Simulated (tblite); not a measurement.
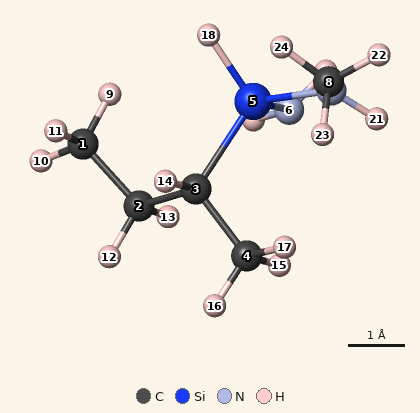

**Figure 1.** The structure as given in the input (ball-and-stick view, seen at a tilt; atoms are numbered from 1 in the order of the input). Bond lengths as drawn: C–C 1.52 to 1.53 Å, C–H 1.09 to 1.10 Å, C–N 1.44 Å, C–Si 1.92 Å, H–N 1.01 Å, H–Si 1.47 Å and N–Si 1.72 to 1.73 Å.

**C5H16N2Si: frequency calculation**

C5H16N2Si, computed with GFN2-xTB harmonic vibrations, gas phase (tblite 0.8.0).

It belongs to a series of runs on one base structure; here: H on C replaced by CH3.

**Input file**
```
{"job": {"kind": "ir", "xc": "GFN2-xTB", "basis": "xTB"}, "charge": 0, "multiplicity": 1}
C     -2.038537     1.657536     1.061469
C     -2.014144     0.542441     0.025165
C     -0.803476    -0.383067     0.160641
C     -0.911774    -1.512465    -0.864972
Si     0.884942     0.510482    -0.001990
N      0.823444     1.421132    -1.468064
N      2.262908    -0.495384    -0.245690
C      2.707742    -1.455742     0.732355
H     -1.200017     2.335283     0.922628
H     -2.960620     2.230482     0.982276
H     -1.977672     1.243197     2.065484
H     -2.928185    -0.051740     0.127772
H     -2.022241     0.976172    -0.977588
H     -0.852743    -0.837961     1.157091
H     -0.847014    -1.115021    -1.875729
H     -1.861508    -2.038694    -0.764910
H     -0.109441    -2.234538    -0.730303
H      1.195074     1.236520     1.243274
H      0.051058     2.054440    -1.587822
H      1.674171     1.867710    -1.769401
H      2.420900    -0.823280    -1.186438
H      3.762506    -1.690305     0.575169
H      2.139471    -2.393711     0.703208
H      2.593422    -1.023724     1.723930
```

The first line tells a small driver script what to run in tblite; the rest is the geometry in Å.

Launch command:
```bash
OMP_NUM_THREADS=1 python <driver script> task.json out
```

**Output**
```
mode    cm-1     km/mol
  1      38.0      0.01
  2      71.8      0.44
  3      97.7      0.18
  4     120.6      1.56
  5     154.4      0.18
  6     166.6      1.02
  7     184.1      2.40
  8     213.2      3.93
  9     224.1      5.22
 10     239.6      3.60
 11     240.4      4.21
 12     312.1     15.41
 13     332.2      8.54
 14     379.3      3.38
 15     451.1      3.38
 16     524.0    123.55
 17     577.0    211.79
 18     608.4      8.68
 19     668.6    152.29
 20     731.2     84.73
 21     779.1     33.45
 22     835.1     25.10
 23     861.9    210.80
 24     895.1    144.42
 25     913.5     34.29
 26     982.3      6.48
 27    1032.3      6.66
 28    1063.7     15.83
 29    1069.2     28.03
 30    1075.2      1.71
 31    1114.1      4.42
 32    1121.2      2.77
 33    1163.5     83.83
 34    1179.1      5.51
 35    1245.6      1.63
 36    1294.0      2.85
 37    1317.5      0.61
 38    1355.5      2.42
 39    1362.8     86.81
 40    1413.4      0.38
 41    1417.5      1.54
 42    1423.6      2.45
 43    1495.4      3.76
 44    1503.0      4.03
 45    1504.6      2.98
 46    1506.4      1.40
 47    1510.5      0.71
 48    1511.1      2.98
 49    1512.5      0.16
 50    1526.6     44.93
 51    2150.6    359.85
 52    2884.6     76.67
 53    2912.3     56.94
 54    2934.0     71.63
 55    2968.3     79.72
 56    2969.5     33.32
 57    2992.3     68.75
 58    3022.0     36.90
 59    3024.0     64.21
 60    3027.0     33.42
 61    3030.2     35.73
 62    3030.5     58.49
 63    3040.2     39.41
 64    3448.6      7.63
 65    3483.1      1.20
 66    3521.1      1.94
```

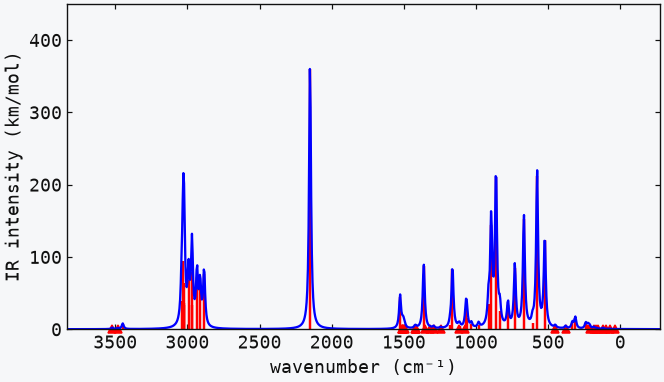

**Figure 2.** Harmonic infrared spectrum, unscaled: sticks (degenerate modes added up, dark ones marked on the axis) with a Lorentzian envelope of 16 cm⁻¹ full width, scaled to the tallest stick. 66 modes from 38 to 3521 cm⁻¹, none imaginary. The strongest line is at 2151 cm⁻¹ (360 km/mol).

**Results in brief**

| quantity | value |
| --- | --- |
| outcome | converged |
| total energy | −720.1952 eV |
| zero-point energy | 131.1740 kcal/mol |
| hardware | 1 CPU thread, shared host |
| wall time | 1.9 s |
| peak memory | 0.18 GiB |

Hardware: one thread of Arm Neoverse N1. The machine was shared with other jobs.
